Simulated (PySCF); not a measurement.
# Run report: C7H8Se, excited-state calculation

The run: excited-state calculation of C7H8Se, SMILES c1cc(C2CC2)c[se]1. Method and program: TDDFT HSE06/cc-pVDZ, vertical, gas phase, core orbitals frozen in the response (PySCF 2.14.0).

The geometry comes from this level: GFN2-xTB. It belongs to a series of runs on one base structure; here: HSE06/cc-pVDZ; 25 states; grid level 4.

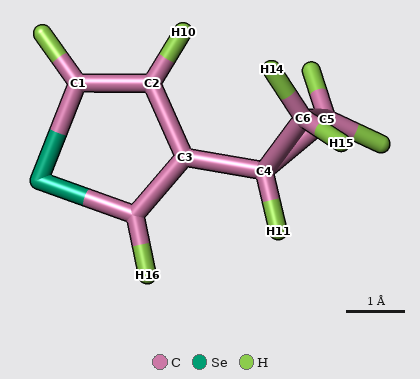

*The structure as given in the input (stick view, seen at a tilt; atoms are numbered from 1 in the order of the input).*

Bond lengths as drawn: C–C 1.35 to 1.51 Å, C–H 1.08 Å and C–Se 1.85 Å.

Summary:

- outcome: converged
- total energy: −2672.451085 hartree
- HOMO: −5.83 eV
- LUMO: −0.61 eV
- dipole moment: 0.78 D
- mean polarisability: 89.52 a.u.
- lowest excitation: 5.26 eV
- hardware: 1 CPU thread, shared host
- wall time: 89 s
- peak memory: 0.89 GiB

Notes:

Settings chosen away from the usual ones: HSE06/cc-pVDZ; 25 states; grid level 4. Spin–orbit coupling is left out, which matters for the heavy atoms.

Input:
```
{"job": {"kind": "uv", "xc": "HSE06", "basis": "cc-pVDZ", "nstates": 25, "ntriplets": 0, "tda": false, "grid": 4}, "charge": 0, "multiplicity": 1}
C      2.471102    -0.823996    -0.496164
C      1.126345    -0.831750    -0.332468
C      0.558659     0.418590     0.047697
C     -0.880560     0.636378     0.278143
C     -1.904438    -0.064853    -0.576371
C     -1.740839    -0.457332     0.854830
C      1.482233     1.412550     0.177511
Se     3.209951     0.845316    -0.176392
H      3.089011    -1.657816    -0.777683
H      0.534391    -1.719266    -0.479731
H     -1.117544     1.649354     0.582221
H     -1.548116    -0.739035    -1.340087
H     -2.786275     0.487757    -0.863212
H     -1.273281    -1.403465     1.080562
H     -2.510548    -0.176306     1.557660
H      1.282311     2.432816     0.452075
```

The first line tells a small driver script what to run in PySCF; the rest is the geometry in Å.

Launched with:
```bash
OMP_NUM_THREADS=1 python <driver script> task.json out
```

Output:
```
coarse grid: 63368 points
cycle   1  E = -2672.3996538909  dE =  5.777e-01  |g| = 4.181e-01  |ddm| = 7.901e+00
cycle   2  E = -2672.3386221982  dE =  6.103e-02  |g| = 6.136e-01  |ddm| = 1.911e+00
cycle   3  E = -2672.4464968012  dE = -1.079e-01  |g| = 1.239e-01  |ddm| = 1.217e+00
cycle   4  E = -2672.4508041896  dE = -4.307e-03  |g| = 4.050e-02  |ddm| = 2.687e-01
cycle   5  E = -2672.4511886188  dE = -3.844e-04  |g| = 1.229e-02  |ddm| = 6.813e-02
cycle   6  E = -2672.4512288934  dE = -4.027e-05  |g| = 3.942e-03  |ddm| = 2.880e-02
cycle   7  E = -2672.4512326835  dE = -3.790e-06  |g| = 8.182e-04  |ddm| = 7.134e-03
final grid: 356112 points
cycle   8  E = -2672.4510843528  dE =  3.443e-07  |g| = 1.524e-03  |ddm| = 6.228e-03
cycle   9  E = -2672.4510826097  dE =  1.743e-06  |g| = 2.902e-03  |ddm| = 6.993e-03
cycle  10  E = -2672.4510850069  dE = -2.397e-06  |g| = 3.733e-04  |ddm| = 4.686e-03
cycle  11  E = -2672.4510850321  dE = -2.516e-08  |g| = 6.384e-05  |ddm| = 6.524e-04
cycle  12  E = -2672.4510850333  dE = -1.205e-09  |g| = 8.696e-06  |ddm| = 1.418e-04
cycle  13  E = -2672.4510850333  dE = -2.001e-11  |g| = 3.265e-06  |ddm| = 2.216e-05
```

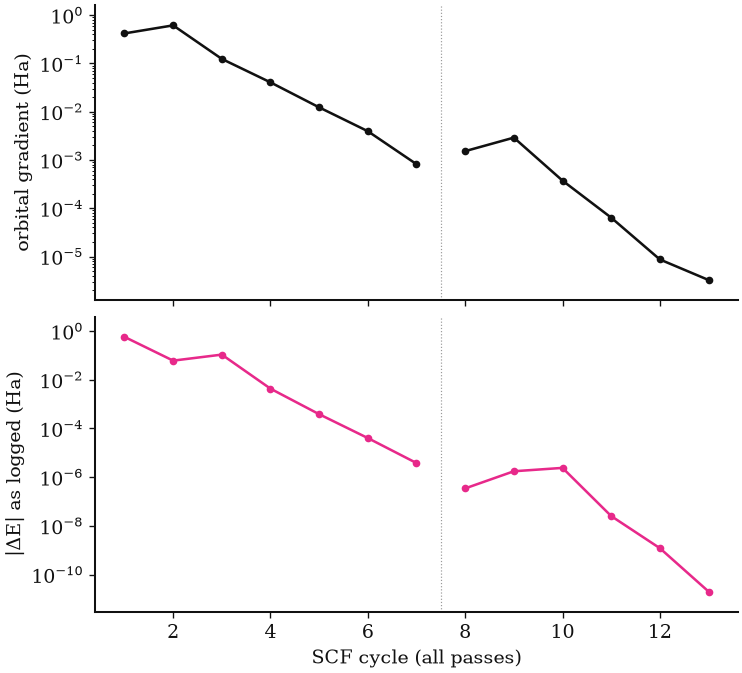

*Convergence of the self-consistent field: orbital gradient and size of the energy change against the SCF cycle. The dotted line marks the change from a coarse to the final integration grid.*

The first 7 cycles use a coarse grid, the final grid takes over at cycle 8, and the field converges after 13 cycles in all.

```
converged SCF energy = -2672.4510850333

Static polarisability (au): isotropic 89.524, principal 54.119 87.248 127.205

Singlet excitations
state   eV       nm        f      main configurations
  1   5.2631    235.6   0.11901   H->L 0.91
  2   5.3896    230.0   0.00023   H->L+1 0.98
  3   5.7497    215.6   0.07305   H-1->L 0.88
  4   5.7728    214.8   0.00088   H-1->L+1 0.97
  5   6.9932    177.3   0.00237   H-2->L 0.64, H->L+3 0.29
  6   7.0105    176.9   0.00150   H->L+3 0.62, H-2->L 0.31
  7   7.1009    174.6   0.26656   H->L+2 0.82
  8   7.2749    170.4   0.00276   H->L+4 0.91
  9   7.4325    166.8   0.02409   H-3->L 0.88
 10   7.5187    164.9   0.00010   H->L+5 0.50, H-4->L 0.39
 11   7.5289    164.7   0.00220   H-4->L 0.39, H-1->L+3 0.21, H->L+5 0.18
 12   7.6143    162.8   0.21297   H-1->L+2 0.75
 13   7.6760    161.5   0.00101   H-1->L+3 0.63, H->L+5 0.16, H-1->L+4 0.08
 14   7.7069    160.9   0.00982   H-1->L+4 0.77, H-4->L 0.08
 15   7.9915    155.1   0.00047   H-1->L+5 0.40, H->L+6 0.36
 16   8.0814    153.4   0.00008   H->L+6 0.43, H-1->L+5 0.42
 17   8.1719    151.7   0.16194   H-2->L+1 0.94
 18   8.1939    151.3   0.00043   H-3->L+1 0.82, H->L+6 0.09
 19   8.3345    148.8   0.00070   H-6->L 0.78, H-7->L 0.09
 20   8.5273    145.4   0.00516   H-1->L+6 0.46, H->L+8 0.35, H-7->L 0.09
 21   8.5772    144.6   0.00080   H->L+8 0.56, H-1->L+6 0.36
 22   8.6166    143.9   0.02503   H->L+7 0.94
 23   8.6296    143.7   0.00400   H-7->L 0.73, H-6->L 0.11
 24   8.8366    140.3   0.09261   H-4->L+1 0.81
 25   8.9184    139.0   0.07538   H-5->L 0.86
```

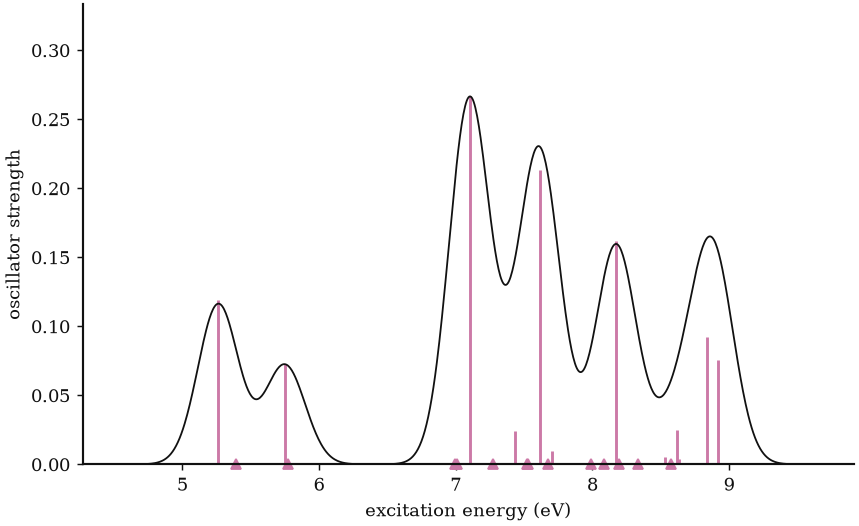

*Computed excitations as sticks (degenerate states added up, dark ones marked on the axis), with a Gaussian envelope of 0.35 eV full width at half maximum, scaled to the tallest.*

Of the 25 states the lowest lies at 5.26 eV (f = 0.119); the strongest line is at 7.10 eV, or 175 nm (f = 0.267).

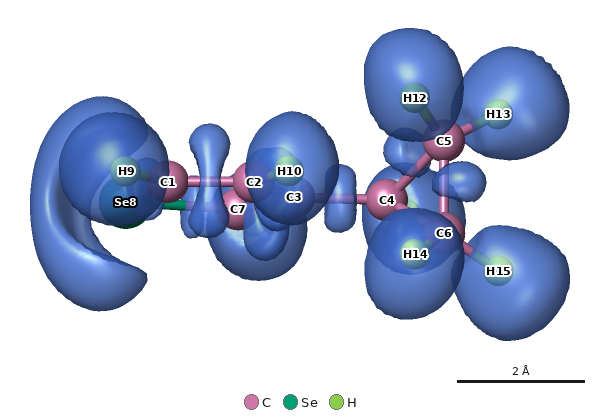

*Isosurface of the electron localisation function at 0.8 (blue), seen from the side. Only the valence region is drawn (cores and ρ < 0.01 e/Å³ removed).*

Values along the shortest contacts: C–C (1.35 Å): the ELF peaks at about 0.95 between the atoms (a double or triple bond).

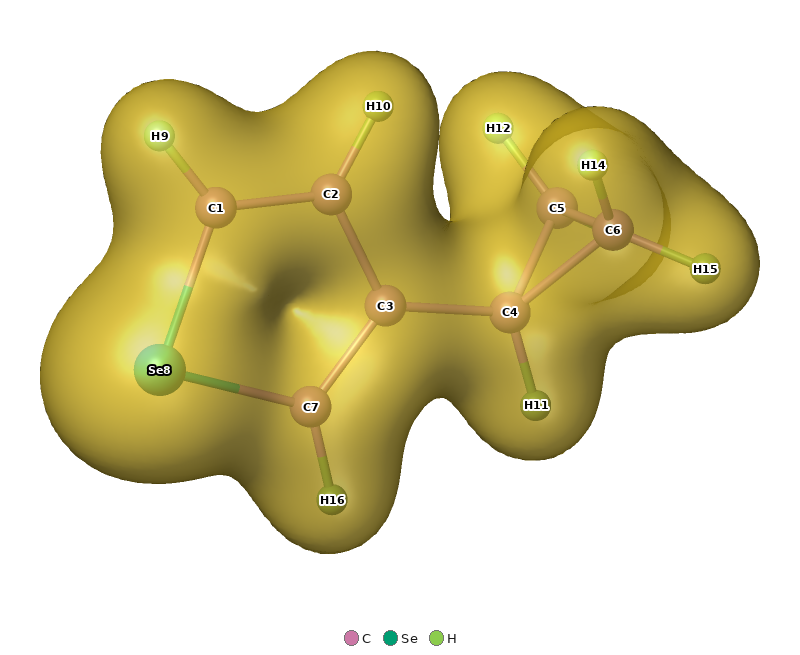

*Isosurface of the total electron density at 0.2 e/Å³ (yellow), seen at a tilt.*

At this value the surface is in one piece. On the grid the lowest density along these lines, outside the cores, is 2.2 e/Å³ (C–C, 1.35 Å), 1.2 e/Å³ (C–Se, 1.85 Å), 1.9 e/Å³ (C–H, 1.08 Å) and 1.9 e/Å³ (C–C, 1.42 Å).

Hardware: one thread of Arm Neoverse V1. The machine was shared with other jobs.
